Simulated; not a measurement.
# H₈InNSi with the probe Ag+: a probe moved round a molecule

How does the energy of H₈InNSi (SMILES [SiH3][NH2+][InH3-]) with the probe Ag+ change over two coordinates at once? A grid of runs gives the map.

The runs use an electronic-structure code; RHF/def2-SVP.

## (1) The starting structure

SMILES `[SiH3][NH2+][InH3-]`, 11 atoms, charge 0, spin multiplicity 1.

Atoms are counted from 1 here; the program's logs count them from 0.

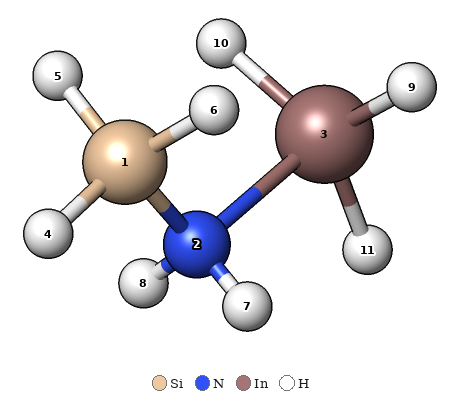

The starting geometry (silicon light orange, nitrogen blue, indium brown, hydrogen white); atoms are numbered from 1 in the order of the file.

As a file:

| atom | x (Å) | y (Å) | z (Å) |
| --- | --- | --- | --- |
| Si1 | -1.11212 | 1.08407 | -0.58301 |
| N2 | -0.62935 | -0.56213 | -0.03650 |
| In3 | 1.72014 | -0.72667 | 0.66166 |
| H4 | -2.56008 | 1.12915 | -0.99436 |
| H5 | -0.23997 | 1.41931 | -1.75203 |
| H6 | -0.88296 | 2.00350 | 0.57540 |
| H7 | -1.15882 | -0.89609 | 0.78094 |
| H8 | -0.72628 | -1.28253 | -0.76568 |
| H9 | 1.61333 | 0.44983 | 1.95749 |
| H10 | 2.40674 | -0.24043 | -0.87687 |
| H11 | 1.63479 | -2.43502 | 1.05347 |

This geometry comes from a loose relaxation at PBE in a small basis, which is not shown.

## (2) Relaxing the molecule

Input file input.yaml:

```yaml
crystal:
  periodic: [false, false, false]
  atoms:
    - { symbol: Si, position_ang: [-1.112118, 1.084071, -0.58301] }
    - { symbol: "N", position_ang: [-0.629352, -0.562126, -0.036503] }
    - { symbol: In, position_ang: [1.720137, -0.726671, 0.661663] }
    - { symbol: H, position_ang: [-2.560082, 1.129153, -0.994364] }
    - { symbol: H, position_ang: [-0.23997, 1.419311, -1.752031] }
    - { symbol: H, position_ang: [-0.882962, 2.003501, 0.575398] }
    - { symbol: H, position_ang: [-1.158825, -0.896092, 0.780935] }
    - { symbol: H, position_ang: [-0.726277, -1.282534, -0.765681] }
    - { symbol: H, position_ang: [1.613327, 0.449835, 1.957494] }
    - { symbol: H, position_ang: [2.406736, -0.240427, -0.876866] }
    - { symbol: H, position_ang: [1.634787, -2.435022, 1.053466] }
basis:
  gaussian: { orbitals: def2-SVP }
hamiltonian:
  xc: hf
output:
  forces: true
relax:
  f_tol: 0.003
  max_steps: 120
```

Run with:

```sh
$ dft run input.yaml --threads 1 --pin off --max-ram 2560MiB --backend cpu --events-out ev --progress --plain --runs-dir out
```

The program printed, cut to the lines that bear on the results:

```text
Warning: RAYON_NUM_THREADS=1 ignored (pool sized by the plan → 1); use --threads N
[...]
Functional definition: HF
[...]
1135 factors; integrals over basis functions are off by at most 3.4e-4 eV
[...]
mean field -14615.23534128 eV, -537.0999922298 hartree, gradient 2.4e-5 eV, S^2 0.000000; 0 other end points of the search recorded, 0 dependent functions left out
[...]
reference -14615.23534128 eV, -537.0999922298 hartree; 25, 25 occupied and 73, 73 virtual orbitals, 1135 factors
relax step   1: F+E_penalty+E_count = -14615.23534128 eV  Δ(F+E_penalty+E_count) = +0.000e0 eV  max|allowed force component| = 7.771e-1 eV/Å  Δτ_max = 0.0000 Å  (30 SCF iters, accepted)
[...]
relax step   6: F+E_penalty+E_count = -14615.28932159 eV  Δ(F+E_penalty+E_count) = -1.003e-4 eV  max|allowed force component| = 6.579e-3 eV/Å  Δτ_max = 0.0049 Å  (22 SCF iters, accepted)
[...]
relax step   7: F+E_penalty+E_count = -14615.28932778 eV  Δ(F+E_penalty+E_count) = -6.193e-6 eV  max|allowed force component| = 6.276e-4 eV/Å  Δτ_max = 0.0028 Å  (19 SCF iters, accepted)
1135 factors; integrals over basis functions are off by at most 3.4e-4 eV
mean field -14615.28932778 eV, -537.1019761972 hartree, gradient 7.7e-5 eV, S^2 0.000000; 1 other end points of the search recorded, 0 dependent functions left out
[...]
reference -14615.28932778 eV, -537.1019761972 hartree; 25, 25 occupied and 73, 73 virtual orbitals, 1135 factors
Total energy: -14615.28932778 eV, -537.1019761972 hartree
Atom 0 at    -1.156749     1.094797    -0.599453 Å, force     0.000468     0.000118     0.000013 eV/Å
Atom 1 at    -0.618330    -0.509216    -0.045545 Å, force    -0.000060    -0.000472     0.000177 eV/Å
Atom 2 at     1.755474    -0.763143     0.680720 Å, force    -0.000233    -0.000302     0.000065 eV/Å
Atom 3 at    -2.586333     1.066216    -0.985538 Å, force    -0.000515    -0.000204    -0.000041 eV/Å
Atom 4 at    -0.335493     1.456399    -1.768464 Å, force    -0.000197    -0.000061    -0.000052 eV/Å
Atom 5 at    -0.964908     2.035170     0.518925 Å, force    -0.000028     0.000084    -0.000200 eV/Å
Atom 6 at    -1.123519    -0.842057     0.761506 Å, force     0.000373     0.000330    -0.000617 eV/Å
Atom 7 at    -0.701893    -1.223453    -0.752794 Å, force     0.000026     0.000481     0.000628 eV/Å
Atom 8 at     1.701038     0.390590     1.997940 Å, force     0.000066    -0.000131     0.000163 eV/Å
Atom 9 at     2.496381    -0.290809    -0.834848 Å, force     0.000143     0.000175     0.000026 eV/Å
Atom 10 at     1.599733    -2.471494     1.048052 Å, force    -0.000041    -0.000019    -0.000163 eV/Å
Dipole moment:    -0.845338     0.051296    -0.248854 e Å
```

It took 21 s on 1 thread of Arm Neoverse V1, shared host; peak memory 0.2 GiB.

Along the way:

| step | energy from step 1 (eV) | largest force component (eV/Å) |
| --- | --- | --- |
| 1 | 0.0000 | 0.7771 |
| 2 | -0.0373 | 0.1940 |
| 3 | -0.0503 | 0.1518 |
| 4 | -0.0519 | 0.1588 |
| 5 | -0.0539 | 0.0258 |
| 6 | -0.0540 | 0.0066 |
| 7 | -0.0540 | 0.0006 |

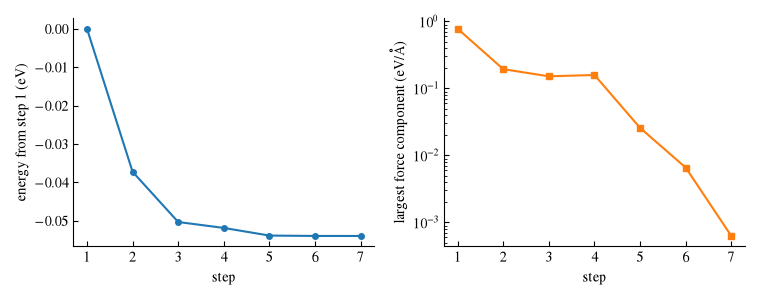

Energy and force, step by step.

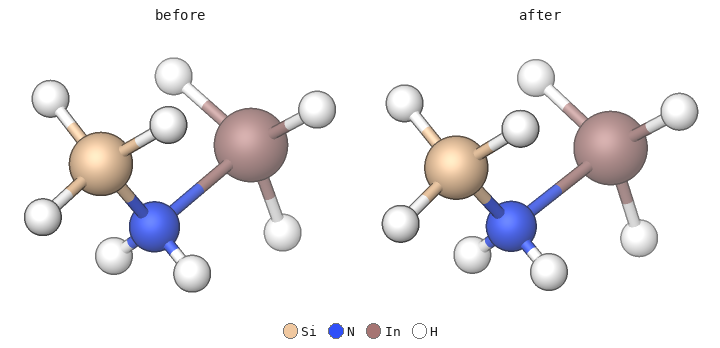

The geometry before (left) and after (right).

Close pairs (by a distance rule), those that changed most:

| bond | before (Å) | after (Å) | change (Å) |
| --- | --- | --- | --- |
| N2–In3 | 2.457 | 2.495 | +0.039 |
| Si1–H4 | 1.506 | 1.481 | -0.025 |
| Si1–H6 | 1.497 | 1.474 | -0.023 |
| Si1–H5 | 1.497 | 1.474 | -0.023 |
| N2–H8 | 1.030 | 1.009 | -0.021 |
| N2–H7 | 1.030 | 1.009 | -0.021 |
| Si1–N2 | 1.800 | 1.780 | -0.020 |
| In3–H10 | 1.754 | 1.752 | -0.002 |

## (3) Reference: Ag+ by itself, as typed

Input file input.yaml:

```yaml
crystal:
  periodic: [false, false, false]
  atoms:
    - { symbol: Ag, position_ang: [0.0, 0.0, 0.0] }
total_charge: 1
basis:
  gaussian: { orbitals: def2-SVP }
hamiltonian:
  xc: hf
```

Run with:

```sh
$ dft run input.yaml --threads 1 --pin off --max-ram 2560MiB --backend cpu --events-out ev --progress --plain --runs-dir out
```

The program printed:

```text
Warning: RAYON_NUM_THREADS=1 ignored (pool sized by the plan → 1); use --threads N
Engine: dft, aarch64-unknown-linux-gnu
[... 1 set-up line as earlier in the session ...]
  exchange = exact_x
  correlation = 0
225 factors; integrals over basis functions are off by at most 2.4e-4 eV
mean field evaluation 1: about -3964.7073 eV, gradient 4.3e1 eV
mean field evaluation 2: about -3964.7119 eV, gradient 4.3e1 eV
mean field evaluation 4: about -3968.7878 eV, gradient 3.2e-1 eV
mean field evaluation 8: about -3968.7925 eV, gradient 2.7e-5 eV
mean field -3968.79248033 eV, -145.8504335079 hartree, gradient 1.7e-5 eV, S^2 0.000000; 0 other end points of the search recorded, 0 dependent functions left out
reference -3968.79248033 eV, -145.8504335079 hartree; 9, 9 occupied and 22, 22 virtual orbitals, 225 factors
Total energy: -3968.79248033 eV, -145.8504335079 hartree
```

Wall time 0.11 s (1 thread of Arm Neoverse V1, shared host); peak memory 0.057 GiB.

## (4) Setting up the map

The probe is moved over the plane through the molecule's long axis and the normal of its main plane (x and y are the axes of that plane, centred on the molecule).

The axes are (1) x of the probe's Ag atom: 15 values from −6.3 Å; (2) z of the probe's Ag atom: 11 values from −4.5 Å.

Nothing else is relaxed (molecule and probe rigid). Energies count from molecule and probe far apart, each relaxed in its own basis (no counterpoise correction). Points are written as (first, second).

The probe Ag+ moves over a plane: the plane through the molecule's long axis and the normal of its main plane. The molecule is turned into the frame of its main axes, as the inputs below show.

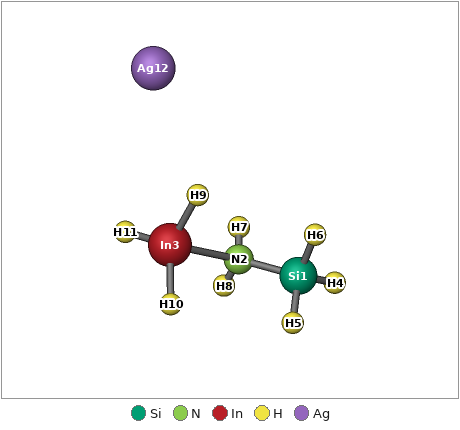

The geometry at (−3.6 Å, −4.5 Å).

Below, 3 of the grid's runs; all are launched alike.

## (5) Grid point (−2.7 Å, 2.7 Å)

Input file input.yaml:

```yaml
crystal:
  periodic: [false, false, false]
  atoms:
    - { symbol: Si, position_ang: [1.684795, 0.435773, 0.0] }
    - { symbol: "N", position_ang: [0.310202, -0.695625, 0.0] }
    - { symbol: In, position_ang: [-1.994998, 0.259852, 0.0] }
    - { symbol: H, position_ang: [2.97116, -0.298277, -0.005258] }
    - { symbol: H, position_ang: [1.585137, 1.251002, 1.223631] }
    - { symbol: H, position_ang: [1.579375, 1.258218, -1.218336] }
    - { symbol: H, position_ang: [0.289975, -1.297628, -0.80902] }
    - { symbol: H, position_ang: [0.290575, -1.298352, 0.808489] }
    - { symbol: H, position_ang: [-1.868927, 1.123384, -1.519062] }
    - { symbol: H, position_ang: [-1.858311, 1.152826, 1.500968] }
    - { symbol: H, position_ang: [-2.787263, -1.305282, 0.01792] }
    - { symbol: Ag, position_ang: [-2.7, 0.0, 2.7] }
total_charge: 1
basis:
  gaussian: { orbitals: def2-SVP }
hamiltonian:
  xc: hf
output:
  forces: true
```

Run with:

```sh
$ dft run input.yaml --threads 1 --pin off --max-ram 2560MiB --backend cpu --events-out ev --progress --plain --runs-dir out
```

The program printed, cut to the lines that bear on the results:

```text
Warning: RAYON_NUM_THREADS=1 ignored (pool sized by the plan → 1); use --threads N
[...]
[... 1 set-up line as earlier in the session ...]
[...]
1386 factors; integrals over basis functions are off by at most 1.2e-3 eV
[...]
mean field -18585.13948311 eV, -682.9912785443 hartree, gradient 2.6e-5 eV, S^2 0.000000; 0 other end points of the search recorded, 0 dependent functions left out
[...]
reference -18585.13948311 eV, -682.9912785443 hartree; 34, 34 occupied and 95, 95 virtual orbitals, 1386 factors
Total energy: -18585.13948311 eV, -682.9912785443 hartree
Atom 0 at     1.684795     0.435773     0.000000 Å, force     0.865576     0.276610    -0.233634 eV/Å
Atom 1 at     0.310202    -0.695625     0.000000 Å, force    -0.895684     0.109531     0.333774 eV/Å
Atom 2 at    -1.994998     0.259852     0.000000 Å, force     0.727365    -0.547982    -2.786180 eV/Å
Atom 3 at     2.971160    -0.298277    -0.005258 Å, force    -0.158457    -0.016881     0.040730 eV/Å
Atom 4 at     1.585137     1.251002     1.223631 Å, force    -0.160573    -0.029170     0.048295 eV/Å
Atom 5 at     1.579375     1.258218    -1.218336 Å, force    -0.125784    -0.024995     0.056156 eV/Å
Atom 6 at     0.289975    -1.297628    -0.809020 Å, force     0.031412    -0.057841    -0.058937 eV/Å
Atom 7 at     0.290575    -1.298352     0.808489 Å, force     0.221966    -0.141101    -0.084776 eV/Å
Atom 8 at    -1.868927     1.123384    -1.519062 Å, force    -0.097260    -0.000678     0.581790 eV/Å
Atom 9 at    -1.858311     1.152826     1.500968 Å, force     0.052624     0.473879     0.751549 eV/Å
Atom 10 at    -2.787263    -1.305282     0.017920 Å, force    -0.093252     0.118990     0.427828 eV/Å
Atom 11 at    -2.700000     0.000000     2.700000 Å, force    -0.367934    -0.160361     0.923404 eV/Å
Dipole moment:     0.042659    -0.416160     0.954994 e Å
```

It took 4.9 s on 1 thread of Arm Neoverse V1, shared host; peak memory 0.29 GiB.

That is −102 kJ/mol from the zero.

## (6) Point (−3.6 Å, −4.5 Å)

Changes to input.yaml since step 5:

```diff
@@ -14,3 +14,3 @@
     - { symbol: H, position_ang: [-2.787263, -1.305282, 0.01792] }
-    - { symbol: Ag, position_ang: [-2.7, 0.0, 2.7] }
+    - { symbol: Ag, position_ang: [-3.6, 0.0, -4.5] }
 total_charge: 1
```

Run with:

```sh
$ dft run input.yaml --threads 1 --pin off --max-ram 2560MiB --backend cpu --events-out ev --progress --plain --runs-dir out
```

The program printed, cut to the lines that bear on the results:

```text
Warning: RAYON_NUM_THREADS=1 ignored (pool sized by the plan → 1); use --threads N
[...]
[... 1 set-up line as earlier in the session ...]
[...]
1386 factors; integrals over basis functions are off by at most 1.2e-3 eV
[...]
mean field -18584.48881895 eV, -682.9673670774 hartree, gradient 8.8e-6 eV, S^2 0.000000; 0 other end points of the search recorded, 0 dependent functions left out
[...]
reference -18584.48881895 eV, -682.9673670774 hartree; 34, 34 occupied and 95, 95 virtual orbitals, 1386 factors
Total energy: -18584.48881895 eV, -682.9673670774 hartree
Atom 0 at     1.684795     0.435773     0.000000 Å, force     0.432727     0.134818     0.189422 eV/Å
Atom 1 at     0.310202    -0.695625     0.000000 Å, force    -0.422984     0.033077    -0.183296 eV/Å
Atom 2 at    -1.994998     0.259852     0.000000 Å, force     0.302222    -0.189065     0.799407 eV/Å
Atom 3 at     2.971160    -0.298277    -0.005258 Å, force    -0.085994    -0.006588    -0.036670 eV/Å
Atom 4 at     1.585137     1.251002     1.223631 Å, force    -0.063157    -0.011199    -0.044424 eV/Å
Atom 5 at     1.579375     1.258218    -1.218336 Å, force    -0.080371    -0.016444    -0.042546 eV/Å
Atom 6 at     0.289975    -1.297628    -0.809020 Å, force     0.105655    -0.058587     0.066493 eV/Å
Atom 7 at     0.290575    -1.298352     0.808489 Å, force     0.022741    -0.025463     0.033981 eV/Å
Atom 8 at    -1.868927     1.123384    -1.519062 Å, force    -0.179797     0.014007    -0.548897 eV/Å
Atom 9 at    -1.858311     1.152826     1.500968 Å, force    -0.058515    -0.012646    -0.252414 eV/Å
Atom 10 at    -2.787263    -1.305282     0.017920 Å, force    -0.070286     0.043603    -0.219807 eV/Å
Atom 11 at    -3.600000     0.000000    -4.500000 Å, force     0.097759     0.094487     0.238752 eV/Å
Dipole moment:    -0.698208    -0.490891    -2.461266 e Å
```

Run time: 4.4 s. Hardware: 1 thread of Arm Neoverse V1, shared host; peak memory 0.27 GiB.

Energy on the map's scale: −39 kJ/mol.

## (7) Point (2.7 Å, 4.5 Å)

Changes to input.yaml since step 6:

```diff
@@ -14,3 +14,3 @@
     - { symbol: H, position_ang: [-2.787263, -1.305282, 0.01792] }
-    - { symbol: Ag, position_ang: [-3.6, 0.0, -4.5] }
+    - { symbol: Ag, position_ang: [2.7, 0.0, 4.5] }
 total_charge: 1
```

Run with:

```sh
$ dft run input.yaml --threads 1 --pin off --max-ram 2560MiB --backend cpu --events-out ev --progress --plain --runs-dir out
```

The program printed, cut to the lines that bear on the results:

```text
Warning: RAYON_NUM_THREADS=1 ignored (pool sized by the plan → 1); use --threads N
[...]
[... 1 set-up line as earlier in the session ...]
[...]
1386 factors; integrals over basis functions are off by at most 1.2e-3 eV
[...]
mean field -18583.95681627 eV, -682.9478163396 hartree, gradient 3.2e-5 eV, S^2 0.000000; 0 other end points of the search recorded, 0 dependent functions left out
[...]
reference -18583.95681627 eV, -682.9478163396 hartree; 34, 34 occupied and 95, 95 virtual orbitals, 1386 factors
Total energy: -18583.95681627 eV, -682.9478163396 hartree
Atom 0 at     1.684795     0.435773     0.000000 Å, force    -0.281427    -0.165506    -0.802863 eV/Å
Atom 1 at     0.310202    -0.695625     0.000000 Å, force     0.367318     0.090732     0.305349 eV/Å
Atom 2 at    -1.994998     0.259852     0.000000 Å, force    -0.383514     0.020969    -0.267700 eV/Å
Atom 3 at     2.971160    -0.298277    -0.005258 Å, force     0.051873     0.011958     0.183106 eV/Å
Atom 4 at     1.585137     1.251002     1.223631 Å, force     0.047465    -0.005279     0.293803 eV/Å
Atom 5 at     1.579375     1.258218    -1.218336 Å, force     0.046767     0.030992     0.151336 eV/Å
Atom 6 at     0.289975    -1.297628    -0.809020 Å, force    -0.032604    -0.004061    -0.062447 eV/Å
Atom 7 at     0.290575    -1.298352     0.808489 Å, force    -0.097035    -0.065678    -0.112151 eV/Å
Atom 8 at    -1.868927     1.123384    -1.519062 Å, force     0.067315    -0.020669     0.103772 eV/Å
Atom 9 at    -1.858311     1.152826     1.500968 Å, force     0.146409    -0.009375     0.118431 eV/Å
Atom 10 at    -2.787263    -1.305282     0.017920 Å, force     0.095192     0.039903     0.065317 eV/Å
Atom 11 at     2.700000     0.000000     4.500000 Å, force    -0.027759     0.076013     0.024047 eV/Å
Dipole moment:     2.921214    -0.490479     2.553971 e Å
```

Run time: 4.4 s. Hardware: 1 thread of Arm Neoverse V1, shared host; peak memory 0.28 GiB.

Energy on the map's scale: 12 kJ/mol.

## (8) The map

128 points were computed, and 37 have no value (skipped by design, atoms too close, or no result). Energies in kJ/mol, from molecule and probe far apart, each relaxed in its own basis (no counterpoise correction):

```csv
"z of the probe's Ag atom (Å) ↓, x of the probe's Ag atom (Å) →",−6.3,−5.4,−4.5,−3.6,−2.7,−1.8,−0.9,0.0,0.9,1.8,2.7,3.6,4.5,5.4,6.3
4.5,−19,−24,−30,−39,−45,−43,−30,−13,1,8,12,13,13,13,11
3.6,−23,−31,−45,−66,−87,−88,−63,−26,−2,8,12,15,15,14,13
2.7,−27,−39,−63,−98,−102,−66,−70,−26,21,35,18,11,13,14,13
1.8,−30,−47,−74,−34,–,–,–,264,–,–,214,30,3,10,13
0.9,−33,−51,−53,–,–,–,–,–,–,–,–,–,12,2,11
0.0,−33,−53,−23,–,–,–,–,–,–,–,–,–,59,−2,10
−0.9,−32,−51,−52,–,–,–,–,–,–,–,–,–,12,2,11
−1.8,−30,−47,−74,−34,–,–,–,264,–,–,213,30,2,10,13
−2.7,−27,−39,−64,−100,−101,−60,−71,−27,21,34,18,11,13,14,13
−3.6,−23,−31,−45,−68,−89,−90,−64,−27,−2,8,13,15,15,14,13
−4.5,−19,−24,−31,−39,−46,−44,−31,−13,1,8,12,13,13,12,11
```

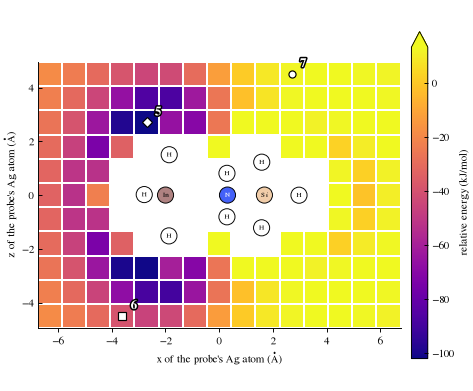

The map; numbers mark the steps of this session that print a point's run. In the figure: one coloured cell a grid point, labelled circles for the molecule's atoms, projected on the plane, one colour for all values above the top of the scale, blanks where no value was computed.

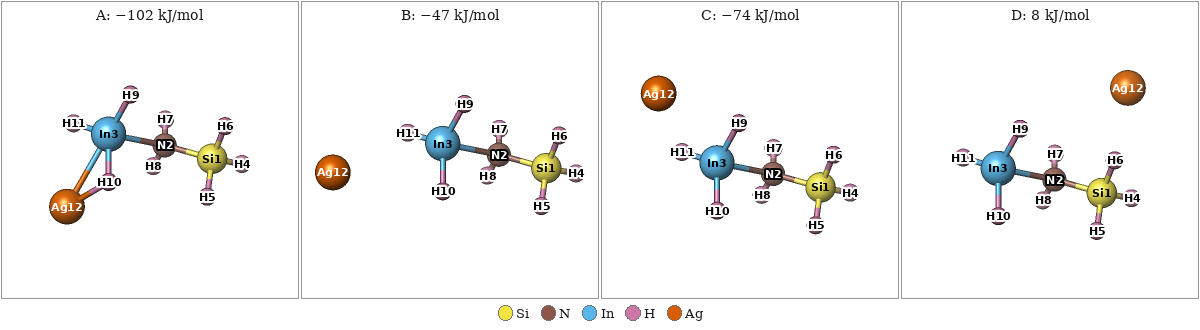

Structures on the grid, at one scale: A at (−2.7 Å, 2.7 Å); B at (−5.4 Å, 1.8 Å); C at (−4.5 Å, −1.8 Å); D at (1.8 Å, −3.6 Å).

The charge on the probe (e) at each point:

| z of the probe's Ag atom (Å) ↓, x of the probe's Ag atom (Å) → | −6.3 | −5.4 | −4.5 | −3.6 | −2.7 | −1.8 | −0.9 | 0.0 | 0.9 | 1.8 | 2.7 | 3.6 | 4.5 | 5.4 | 6.3 |
| --- | --- | --- | --- | --- | --- | --- | --- | --- | --- | --- | --- | --- | --- | --- | --- |
| 4.5 | 1.00 | 0.99 | 0.98 | 0.96 | 0.94 | 0.93 | 0.93 | 0.95 | 0.97 | 0.98 | 0.99 | 0.99 | 1.00 | 1.00 | 1.00 |
| 3.6 | 0.99 | 0.98 | 0.95 | 0.90 | 0.85 | 0.82 | 0.84 | 0.89 | 0.92 | 0.95 | 0.97 | 0.98 | 0.99 | 0.99 | 1.00 |
| 2.7 | 0.99 | 0.96 | 0.91 | 0.81 | 0.72 | 0.70 | 0.72 | 0.78 | 0.80 | 0.82 | 0.87 | 0.94 | 0.97 | 0.99 | 1.00 |
| 1.8 | 0.98 | 0.94 | 0.86 | 0.75 | – | – | – | 0.68 | – | – | 0.76 | 0.80 | 0.93 | 0.98 | 0.99 |
| 0.9 | 0.97 | 0.92 | 0.82 | – | – | – | – | – | – | – | – | – | 0.86 | 0.96 | 0.99 |
| 0.0 | 0.97 | 0.91 | 0.81 | – | – | – | – | – | – | – | – | – | 0.87 | 0.95 | 0.99 |
| −0.9 | 0.97 | 0.92 | 0.83 | – | – | – | – | – | – | – | – | – | 0.86 | 0.96 | 0.99 |
| −1.8 | 0.98 | 0.94 | 0.86 | 0.75 | – | – | – | 0.68 | – | – | 0.76 | 0.80 | 0.93 | 0.98 | 0.99 |
| −2.7 | 0.99 | 0.96 | 0.91 | 0.81 | 0.72 | 0.70 | 0.71 | 0.78 | 0.80 | 0.82 | 0.87 | 0.94 | 0.97 | 0.99 | 1.00 |
| −3.6 | 0.99 | 0.98 | 0.95 | 0.90 | 0.85 | 0.82 | 0.84 | 0.88 | 0.92 | 0.95 | 0.97 | 0.98 | 0.99 | 0.99 | 1.00 |
| −4.5 | 1.00 | 0.99 | 0.98 | 0.96 | 0.94 | 0.93 | 0.93 | 0.95 | 0.97 | 0.98 | 0.99 | 0.99 | 1.00 | 1.00 | 1.00 |

## (9) Results

```
                                            quantity                                                                         value
                                        lowest point                          (−2.7 Å, 2.7 Å) [nearest 1 H at 1.86 Å], −102 kJ/mol
highest computed point (blank points may lie higher)                                   (0.0 Å, 1.8 Å), 366 kJ/mol above the lowest
                             charge on the probe (e)  0.68 at (0.0 Å, −1.8 Å) to 1.00 at (6.3 Å, −4.5 Å); 0.72 at the lowest point
                             time for the whole task                                               10 min on 1 thread, shared host
```

What this shows: The lowest computed point is at (−2.7 Å, 2.7 Å) [nearest 1 H at 1.86 Å], −102 kJ/mol from molecule and probe far apart, each relaxed in its own basis (no counterpoise correction). The grid is coarse, so the lowest point of the scanned range may lie between grid points; coordinates that were held can hide deeper minima. The highest computed point, (0.0 Å, 1.8 Å) [nearest 1 H at 1.66 Å], lies 366 kJ/mol above the lowest. Between some neighbouring points the energy changes steeply, from close contacts of the rigid frames or a change of state; the map doesn't tell which. No counterpoise correction was made, so wells between separate parts tend to come out somewhat too deep.
